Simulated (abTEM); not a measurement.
# Intensity of 200 against tilt in Mg₂Si

Mg₂Si (space group Fm3̄m, No. 225); a = 6.360 Å. A beam of 100 keV electrons is tilted in steps through the Bragg condition of 200 (1.0 on the axis, a tilt of 5.82 mrad), in a multislice simulation (abTEM) with the atoms at rest. It is also turned 37 mrad off the zone axis [001], so that at the Bragg condition 71 % or more of the intensity stays in the row of reflections through the direct beam and 200.

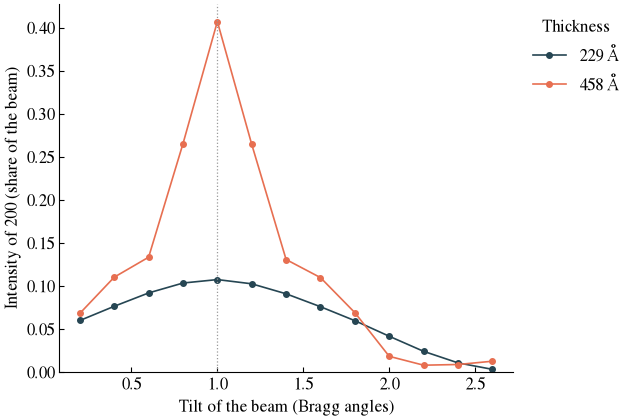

Behind 229 Å the curve is a single broad hump of 11 %. Behind 458 Å the highest value shown is 41 %, at the Bragg condition. The potential includes the change by bonding. With free atoms alone the curve for 458 Å would differ by up to 15 % of its highest value; such differences let electron diffraction measure bonding.

Run time: 1.8 min on 1 thread of Arm Neoverse N1, shared host (abTEM, rocking curves, Mg2Si).
